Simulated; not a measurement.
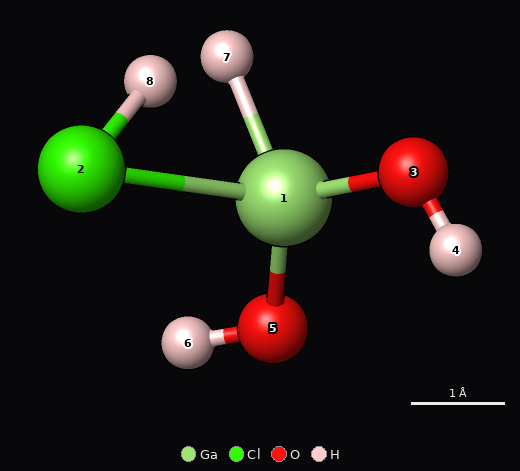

*The structure as given in the input (ball-and-stick view, seen at a tilt; atoms are numbered from 1 in the order of the input). Sticks mark near contacts.*

Run report: GaH₄ClO₂, molecular dynamics (part 1 of 3)

The run: molecular dynamics of GaH₄ClO₂. Method and program: RKS PBE/def2-SVP.

It belongs to a series of runs on one base structure; here: dynamics from the highest image of the converged band. Figures and captions count atoms from 1; the log counts them from 0 in places.

The program's output
```
Engine: dft, x86_64-unknown-linux-gnu
Functional definition: PBE
  parameter kappa = 0.804
  parameter beta = 0.06672455060314922
  exchange = pbe_x(kappa = kappa, mu = beta*pi^2/3)
  correlation = pbe_c(beta = beta)
1068 factors; their error is unknown
mean field evaluation 1: about -69017.1113 eV, gradient 8.5e1 eV
mean field evaluation 2: about -68895.7660 eV, gradient 2.3e2 eV
mean field evaluation 4: about -69028.4590 eV, gradient 2.4e1 eV
mean field evaluation 8: about -69029.6087 eV, gradient 2.5e-1 eV
mean field evaluation 16: about -69029.5632 eV, gradient 1.8e-4 eV
mean field -69029.56316098 eV, -2536.7896562474 hartree, gradient 3.3e-5 eV, S^2 0.000000; 0 other end points of the search recorded, 0 dependent functions left out
the calculation of the forces begins
reference -69029.56319896 eV, -2536.7896576435 hartree; 34, 34 occupied and 64, 64 virtual orbitals, 1068 factors
md step     0: t =     0.00 fs  T =   300.0 K  F+E_penalty+E_count = -69029.56316098 eV  E_kin = 0.232668 eV  conserved = -69029.33049298 eV  (27 SCF iters)
these checks for a lower state are left out or cut short: starts, cluster_reference, orbital_swaps, neighbouring_geometries, increment
1068 factors; their error is unknown
mean field -69029.55970600 eV, -2536.7895292794 hartree, gradient 1.1e-5 eV, S^2 0.000000; 0 other end points of the search recorded, 0 dependent functions left out
the calculation of the forces begins
reference -69029.55974394 eV, -2536.7895306737 hartree; 34, 34 occupied and 64, 64 virtual orbitals, 1068 factors
md step     1: t =     0.50 fs  T =   295.6 K  F+E_penalty+E_count = -69029.55970600 eV  E_kin = 0.229266 eV  conserved = -69029.33044016 eV  (31 SCF iters)
[... from here on the SCF iterations and repeated set-up lines of each step are left out, up to the last step ...]
md step     2: t =     1.00 fs  T =   283.9 K  F+E_penalty+E_count = -69029.55040590 eV  E_kin = 0.220154 eV  conserved = -69029.33025236 eV  (31 SCF iters)
md step     3: t =     1.50 fs  T =   268.5 K  F+E_penalty+E_count = -69029.53825498 eV  E_kin = 0.208231 eV  conserved = -69029.33002394 eV  (31 SCF iters)
md step     4: t =     2.00 fs  T =   254.0 K  F+E_penalty+E_count = -69029.52684261 eV  E_kin = 0.196959 eV  conserved = -69029.32988335 eV  (31 SCF iters)
md step     5: t =     2.50 fs  T =   243.0 K  F+E_penalty+E_count = -69029.51840260 eV  E_kin = 0.188492 eV  conserved = -69029.32991041 eV  (30 SCF iters)
md step     6: t =     3.00 fs  T =   235.4 K  F+E_penalty+E_count = -69029.51262233 eV  E_kin = 0.182547 eV  conserved = -69029.33007565 eV  (30 SCF iters)
md step     7: t =     3.50 fs  T =   228.0 K  F+E_penalty+E_count = -69029.50707282 eV  E_kin = 0.176808 eV  conserved = -69029.33026457 eV  (30 SCF iters)
md step     8: t =     4.00 fs  T =   217.4 K  F+E_penalty+E_count = -69029.49893468 eV  E_kin = 0.168579 eV  conserved = -69029.33035598 eV  (30 SCF iters)
md step     9: t =     4.50 fs  T =   201.8 K  F+E_penalty+E_count = -69029.48683208 eV  E_kin = 0.156535 eV  conserved = -69029.33029660 eV  (30 SCF iters)
md step    10: t =     5.00 fs  T =   182.5 K  F+E_penalty+E_count = -69029.47168672 eV  E_kin = 0.141572 eV  conserved = -69029.33011426 eV  (30 SCF iters)
md step    11: t =     5.50 fs  T =   163.0 K  F+E_penalty+E_count = -69029.45632935 eV  E_kin = 0.126441 eV  conserved = -69029.32988813 eV  (30 SCF iters)
md step    12: t =     6.00 fs  T =   147.7 K  F+E_penalty+E_count = -69029.44429425 eV  E_kin = 0.114589 eV  conserved = -69029.32970542 eV  (30 SCF iters)
md step    13: t =     6.50 fs  T =   140.3 K  F+E_penalty+E_count = -69029.43844541 eV  E_kin = 0.108813 eV  conserved = -69029.32963200 eV  (30 SCF iters)
md step    14: t =     7.00 fs  T =   142.1 K  F+E_penalty+E_count = -69029.43993223 eV  E_kin = 0.110237 eV  conserved = -69029.32969541 eV  (30 SCF iters)
md step    15: t =     7.50 fs  T =   152.0 K  F+E_penalty+E_count = -69029.44775237 eV  E_kin = 0.117873 eV  conserved = -69029.32987908 eV  (30 SCF iters)
md step    16: t =     8.00 fs  T =   166.2 K  F+E_penalty+E_count = -69029.45901904 eV  E_kin = 0.128893 eV  conserved = -69029.33012570 eV  (30 SCF iters)
md step    17: t =     8.50 fs  T =   179.9 K  F+E_penalty+E_count = -69029.46988742 eV  E_kin = 0.139539 eV  conserved = -69029.33034794 eV  (28 SCF iters)
md step    18: t =     9.00 fs  T =   188.9 K  F+E_penalty+E_count = -69029.47693305 eV  E_kin = 0.146476 eV  conserved = -69029.33045668 eV  (31 SCF iters)
md step    19: t =     9.50 fs  T =   191.0 K  F+E_penalty+E_count = -69029.47852932 eV  E_kin = 0.148127 eV  conserved = -69029.33040213 eV  (31 SCF iters)
md step    20: t =    10.00 fs  T =   187.4 K  F+E_penalty+E_count = -69029.47557485 eV  E_kin = 0.145362 eV  conserved = -69029.33021314 eV  (31 SCF iters)
md step    21: t =    10.50 fs  T =   181.8 K  F+E_penalty+E_count = -69029.47100330 eV  E_kin = 0.141005 eV  conserved = -69029.32999835 eV  (31 SCF iters)
md step    22: t =    11.00 fs  T =   178.2 K  F+E_penalty+E_count = -69029.46810597 eV  E_kin = 0.138218 eV  conserved = -69029.32988788 eV  (30 SCF iters)
md step    23: t =    11.50 fs  T =   178.8 K  F+E_penalty+E_count = -69029.46857425 eV  E_kin = 0.138632 eV  conserved = -69029.32994263 eV  (31 SCF iters)
md step    24: t =    12.00 fs  T =   182.4 K  F+E_penalty+E_count = -69029.47158077 eV  E_kin = 0.141469 eV  conserved = -69029.33011176 eV  (31 SCF iters)
md step    25: t =    12.50 fs  T =   186.0 K  F+E_penalty+E_count = -69029.47454158 eV  E_kin = 0.144269 eV  conserved = -69029.33027240 eV  (30 SCF iters)
md step    26: t =    13.00 fs  T =   186.5 K  F+E_penalty+E_count = -69029.47495904 eV  E_kin = 0.144642 eV  conserved = -69029.33031727 eV  (30 SCF iters)
md step    27: t =    13.50 fs  T =   182.9 K  F+E_penalty+E_count = -69029.47205260 eV  E_kin = 0.141831 eV  conserved = -69029.33022123 eV  (30 SCF iters)
md step    28: t =    14.00 fs  T =   176.9 K  F+E_penalty+E_count = -69029.46723247 eV  E_kin = 0.137202 eV  conserved = -69029.33003027 eV  (30 SCF iters)
md step    29: t =    14.50 fs  T =   172.2 K  F+E_penalty+E_count = -69029.46341259 eV  E_kin = 0.133583 eV  conserved = -69029.32982942 eV  (30 SCF iters)
md step    30: t =    15.00 fs  T =   172.8 K  F+E_penalty+E_count = -69029.46370008 eV  E_kin = 0.134000 eV  conserved = -69029.32969967 eV  (30 SCF iters)
md step    31: t =    15.50 fs  T =   181.1 K  F+E_penalty+E_count = -69029.47011457 eV  E_kin = 0.140423 eV  conserved = -69029.32969205 eV  (30 SCF iters)
md step    32: t =    16.00 fs  T =   197.2 K  F+E_penalty+E_count = -69029.48276678 eV  E_kin = 0.152949 eV  conserved = -69029.32981741 eV  (30 SCF iters)
md step    33: t =    16.50 fs  T =   218.7 K  F+E_penalty+E_count = -69029.49968616 eV  E_kin = 0.169642 eV  conserved = -69029.33004382 eV  (30 SCF iters)
md step    34: t =    17.00 fs  T =   241.2 K  F+E_penalty+E_count = -69029.51733284 eV  E_kin = 0.187028 eV  conserved = -69029.33030478 eV  (30 SCF iters)
md step    35: t =    17.50 fs  T =   259.4 K  F+E_penalty+E_count = -69029.53168443 eV  E_kin = 0.201175 eV  conserved = -69029.33050894 eV  (30 SCF iters)
md step    36: t =    18.00 fs  T =   269.6 K  F+E_penalty+E_count = -69029.53964888 eV  E_kin = 0.209071 eV  conserved = -69029.33057796 eV  (28 SCF iters)
md step    37: t =    18.50 fs  T =   270.5 K  F+E_penalty+E_count = -69029.54028052 eV  E_kin = 0.209797 eV  conserved = -69029.33048310 eV  (30 SCF iters)
md step    38: t =    19.00 fs  T =   264.2 K  F+E_penalty+E_count = -69029.53518007 eV  E_kin = 0.204904 eV  conserved = -69029.33027618 eV  (30 SCF iters)
md step    39: t =    19.50 fs  T =   254.8 K  F+E_penalty+E_count = -69029.52765462 eV  E_kin = 0.197581 eV  conserved = -69029.33007379 eV  (30 SCF iters)
md step    40: t =    20.00 fs  T =   246.2 K  F+E_penalty+E_count = -69029.52092744 eV  E_kin = 0.190942 eV  conserved = -69029.32998591 eV  (30 SCF iters)
md step    41: t =    20.50 fs  T =   240.4 K  F+E_penalty+E_count = -69029.51647560 eV  E_kin = 0.186439 eV  conserved = -69029.33003685 eV  (30 SCF iters)
md step    42: t =    21.00 fs  T =   236.6 K  F+E_penalty+E_count = -69029.51364577 eV  E_kin = 0.183494 eV  conserved = -69029.33015143 eV  (30 SCF iters)
md step    43: t =    21.50 fs  T =   232.8 K  F+E_penalty+E_count = -69029.51075619 eV  E_kin = 0.180536 eV  conserved = -69029.33022031 eV  (30 SCF iters)
md step    44: t =    22.00 fs  T =   227.7 K  F+E_penalty+E_count = -69029.50674454 eV  E_kin = 0.176564 eV  conserved = -69029.33018095 eV  (30 SCF iters)
md step    45: t =    22.50 fs  T =   221.9 K  F+E_penalty+E_count = -69029.50214972 eV  E_kin = 0.172099 eV  conserved = -69029.33005073 eV  (30 SCF iters)
md step    46: t =    23.00 fs  T =   217.9 K  F+E_penalty+E_count = -69029.49890584 eV  E_kin = 0.169006 eV  conserved = -69029.32989990 eV  (31 SCF iters)
md step    47: t =    23.50 fs  T =   218.5 K  F+E_penalty+E_count = -69029.49930061 eV  E_kin = 0.169497 eV  conserved = -69029.32980391 eV  (31 SCF iters)
md step    48: t =    24.00 fs  T =   225.6 K  F+E_penalty+E_count = -69029.50480382 eV  E_kin = 0.174994 eV  conserved = -69029.32980974 eV  (31 SCF iters)
md step    49: t =    24.50 fs  T =   239.0 K  F+E_penalty+E_count = -69029.51530130 eV  E_kin = 0.185375 eV  conserved = -69029.32992590 eV  (31 SCF iters)
md step    50: t =    25.00 fs  T =   256.3 K  F+E_penalty+E_count = -69029.52892941 eV  E_kin = 0.198802 eV  conserved = -69029.33012754 eV  (31 SCF iters)
md step    51: t =    25.50 fs  T =   273.5 K  F+E_penalty+E_count = -69029.54247108 eV  E_kin = 0.212110 eV  conserved = -69029.33036128 eV  (30 SCF iters)
md step    52: t =    26.00 fs  T =   285.8 K  F+E_penalty+E_count = -69029.55221277 eV  E_kin = 0.221658 eV  conserved = -69029.33055520 eV  (31 SCF iters)
md step    53: t =    26.50 fs  T =   289.4 K  F+E_penalty+E_count = -69029.55510895 eV  E_kin = 0.224476 eV  conserved = -69029.33063317 eV  (31 SCF iters)
md step    54: t =    27.00 fs  T =   282.9 K  F+E_penalty+E_count = -69029.54998761 eV  E_kin = 0.219444 eV  conserved = -69029.33054323 eV  (31 SCF iters)
md step    55: t =    27.50 fs  T =   268.2 K  F+E_penalty+E_count = -69029.53832503 eV  E_kin = 0.208031 eV  conserved = -69029.33029416 eV  (28 SCF iters)
md step    56: t =    28.00 fs  T =   250.2 K  F+E_penalty+E_count = -69029.52403960 eV  E_kin = 0.194061 eV  conserved = -69029.32997887 eV  (31 SCF iters)
md step    57: t =    28.50 fs  T =   235.1 K  F+E_penalty+E_count = -69029.51205070 eV  E_kin = 0.182316 eV  conserved = -69029.32973505 eV  (31 SCF iters)
md step    58: t =    29.00 fs  T =   227.6 K  F+E_penalty+E_count = -69029.50615458 eV  E_kin = 0.176485 eV  conserved = -69029.32966931 eV  (30 SCF iters)
md step    59: t =    29.50 fs  T =   229.0 K  F+E_penalty+E_count = -69029.50740714 eV  E_kin = 0.177622 eV  conserved = -69029.32978536 eV  (31 SCF iters)
md step    60: t =    30.00 fs  T =   237.3 K  F+E_penalty+E_count = -69029.51405671 eV  E_kin = 0.184070 eV  conserved = -69029.32998685 eV  (31 SCF iters)
md step    61: t =    30.50 fs  T =   248.6 K  F+E_penalty+E_count = -69029.52298312 eV  E_kin = 0.192831 eV  conserved = -69029.33015191 eV  (30 SCF iters)
md step    62: t =    31.00 fs  T =   259.6 K  F+E_penalty+E_count = -69029.53155735 eV  E_kin = 0.201346 eV  conserved = -69029.33021137 eV  (30 SCF iters)
md step    63: t =    31.50 fs  T =   268.9 K  F+E_penalty+E_count = -69029.53874887 eV  E_kin = 0.208575 eV  conserved = -69029.33017365 eV  (29 SCF iters)
md step    64: t =    32.00 fs  T =   277.2 K  F+E_penalty+E_count = -69029.54505769 eV  E_kin = 0.214958 eV  conserved = -69029.33009933 eV  (29 SCF iters)
md step    65: t =    32.50 fs  T =   285.7 K  F+E_penalty+E_count = -69029.55162545 eV  E_kin = 0.221570 eV  conserved = -69029.33005547 eV  (29 SCF iters)
md step    66: t =    33.00 fs  T =   295.4 K  F+E_penalty+E_count = -69029.55919358 eV  E_kin = 0.229109 eV  conserved = -69029.33008431 eV  (29 SCF iters)
md step    67: t =    33.50 fs  T =   305.9 K  F+E_penalty+E_count = -69029.56743314 eV  E_kin = 0.237246 eV  conserved = -69029.33018712 eV  (27 SCF iters)
md step    68: t =    34.00 fs  T =   315.4 K  F+E_penalty+E_count = -69029.57489999 eV  E_kin = 0.244574 eV  conserved = -69029.33032612 eV  (27 SCF iters)
md step    69: t =    34.50 fs  T =   321.3 K  F+E_penalty+E_count = -69029.57960029 eV  E_kin = 0.249162 eV  conserved = -69029.33043872 eV  (26 SCF iters)
md step    70: t =    35.00 fs  T =   321.7 K  F+E_penalty+E_count = -69029.57995287 eV  E_kin = 0.249493 eV  conserved = -69029.33045999 eV  (26 SCF iters)
md step    71: t =    35.50 fs  T =   316.5 K  F+E_penalty+E_count = -69029.57578701 eV  E_kin = 0.245435 eV  conserved = -69029.33035226 eV  (27 SCF iters)
md step    72: t =    36.00 fs  T =   307.9 K  F+E_penalty+E_count = -69029.56892000 eV  E_kin = 0.238790 eV  conserved = -69029.33012961 eV  (26 SCF iters)
md step    73: t =    36.50 fs  T =   300.5 K  F+E_penalty+E_count = -69029.56291100 eV  E_kin = 0.233040 eV  conserved = -69029.32987148 eV  (26 SCF iters)
md step    74: t =    37.00 fs  T =   299.3 K  F+E_penalty+E_count = -69029.56182510 eV  E_kin = 0.232129 eV  conserved = -69029.32969604 eV  (26 SCF iters)
md step    75: t =    37.50 fs  T =   307.7 K  F+E_penalty+E_count = -69029.56837434 eV  E_kin = 0.238664 eV  conserved = -69029.32971030 eV  (28 SCF iters)
md step    76: t =    38.00 fs  T =   325.4 K  F+E_penalty+E_count = -69029.58230420 eV  E_kin = 0.252369 eV  conserved = -69029.32993553 eV  (29 SCF iters)
md step    77: t =    38.50 fs  T =   347.9 K  F+E_penalty+E_count = -69029.60008251 eV  E_kin = 0.269803 eV  conserved = -69029.33027996 eV  (29 SCF iters)
md step    78: t =    39.00 fs  T =   368.4 K  F+E_penalty+E_count = -69029.61628773 eV  E_kin = 0.285700 eV  conserved = -69029.33058745 eV  (29 SCF iters)
md step    79: t =    39.50 fs  T =   380.7 K  F+E_penalty+E_count = -69029.62599793 eV  E_kin = 0.295272 eV  conserved = -69029.33072569 eV  (29 SCF iters)
md step    80: t =    40.00 fs  T =   381.9 K  F+E_penalty+E_count = -69029.62685283 eV  E_kin = 0.296202 eV  conserved = -69029.33065084 eV  (29 SCF iters)
md step    81: t =    40.50 fs  T =   373.1 K  F+E_penalty+E_count = -69029.61979773 eV  E_kin = 0.289387 eV  conserved = -69029.33041075 eV  (30 SCF iters)
md step    82: t =    41.00 fs  T =   358.9 K  F+E_penalty+E_count = -69029.60841508 eV  E_kin = 0.278312 eV  conserved = -69029.33010294 eV  (30 SCF iters)
md step    83: t =    41.50 fs  T =   345.0 K  F+E_penalty+E_count = -69029.59743283 eV  E_kin = 0.267604 eV  conserved = -69029.32982846 eV  (31 SCF iters)
md step    84: t =    42.00 fs  T =   337.1 K  F+E_penalty+E_count = -69029.59112838 eV  E_kin = 0.261467 eV  conserved = -69029.32966102 eV  (31 SCF iters)
md step    85: t =    42.50 fs  T =   338.5 K  F+E_penalty+E_count = -69029.59213431 eV  E_kin = 0.262499 eV  conserved = -69029.32963483 eV  (31 SCF iters)
md step    86: t =    43.00 fs  T =   349.6 K  F+E_penalty+E_count = -69029.60087293 eV  E_kin = 0.271130 eV  conserved = -69029.32974244 eV  (30 SCF iters)
md step    87: t =    43.50 fs  T =   368.4 K  F+E_penalty+E_count = -69029.61566557 eV  E_kin = 0.285726 eV  conserved = -69029.32993975 eV  (30 SCF iters)
md step    88: t =    44.00 fs  T =   391.1 K  F+E_penalty+E_count = -69029.63344405 eV  E_kin = 0.303288 eV  conserved = -69029.33015609 eV  (30 SCF iters)
md step    89: t =    44.50 fs  T =   413.3 K  F+E_penalty+E_count = -69029.65087746 eV  E_kin = 0.320561 eV  conserved = -69029.33031664 eV  (30 SCF iters)
md step    90: t =    45.00 fs  T =   432.2 K  F+E_penalty+E_count = -69029.66554524 eV  E_kin = 0.335172 eV  conserved = -69029.33037290 eV  (29 SCF iters)
md step    91: t =    45.50 fs  T =   446.5 K  F+E_penalty+E_count = -69029.67665050 eV  E_kin = 0.346310 eV  conserved = -69029.33034075 eV  (29 SCF iters)
md step    92: t =    46.00 fs  T =   457.1 K  F+E_penalty+E_count = -69029.68479907 eV  E_kin = 0.354509 eV  conserved = -69029.33029055 eV  (29 SCF iters)
md step    93: t =    46.50 fs  T =   465.0 K  F+E_penalty+E_count = -69029.69091741 eV  E_kin = 0.360615 eV  conserved = -69029.33030198 eV  (29 SCF iters)
md step    94: t =    47.00 fs  T =   470.2 K  F+E_penalty+E_count = -69029.69505860 eV  E_kin = 0.364668 eV  conserved = -69029.33039047 eV  (28 SCF iters)
md step    95: t =    47.50 fs  T =   471.5 K  F+E_penalty+E_count = -69029.69617142 eV  E_kin = 0.365693 eV  conserved = -69029.33047806 eV  (26 SCF iters)
```

Cost: the PBE/def2-SVP dynamics run behind this (8 atoms in its input) took 4.1 min (wall time) on 2 threads of AMD EPYC 7R43 (Zen 3), with a peak memory of 0.16 GiB. Launch command: `dft run input.yaml --threads 2 --pin off --max-ram 3072MiB --backend cpu --events-out ev --progress --plain --runs-dir out`. The host was shared, so the time is rough. The program was a development build.
